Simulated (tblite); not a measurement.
# C6H14OP: the cost of one run

Computed with tblite 0.8.0 and PySCF 2.14.0, with density-fitted response routines of our own, on a single molecule, in the gas phase or a continuum. Atoms count from 0, in the outputs and in this text.

## 1. The molecule as given

22 atoms, charge -1, multiplicity 1; geometry from: force field or distance geometry start.

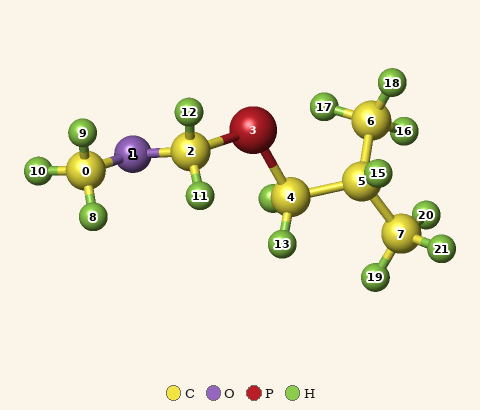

As it starts; carbon yellow, oxygen purple, phosphorus red, hydrogen green, atoms numbered; sticks join atoms by distance.

## 2. Geometry optimisation with GFN2-xTB

The job: settings as JSON, then the geometry in Å.

```
{"job": {"kind": "relax", "xc": "GFN2-xTB", "basis": "xTB"}, "charge": -1, "multiplicity": 1}
C      4.154800    -0.003300     0.958200
O      2.886700     0.573200     0.794900
C      2.257300    -0.050600    -0.237900
P      0.623400     0.652600    -0.497600
C     -0.701000    -0.117100     0.460400
C     -1.909500    -0.184100    -0.459300
C     -2.291200     1.198100    -0.892700
C     -3.084700    -0.870100     0.142300
H      4.148300    -1.081400     1.175500
H      4.739900     0.178500     0.065200
H      4.673000     0.544400     1.788100
H      2.257400    -1.146600    -0.101600
H      2.823800     0.143400    -1.169700
H     -0.470800    -1.089800     0.897000
H     -0.987200     0.583500     1.302200
H     -1.595600    -0.752800    -1.352700
H     -3.353000     1.361300    -0.605100
H     -1.661600     1.901700    -0.323100
H     -2.178900     1.330200    -1.980800
H     -2.939100    -1.274800     1.152400
H     -3.953600    -0.152200     0.181700
H     -3.448700    -1.724600    -0.500700
```

On the command line:

```bash
$ OMP_NUM_THREADS=1 python probes_run.py task.json out
```

This one command runs all jobs of the session in turn.

**Question.** How long does this first job take on 1 thread of Arm Neoverse N1, shared host, and how much memory does it need?

About 2.4 s, with a peak of 0.18 GiB.
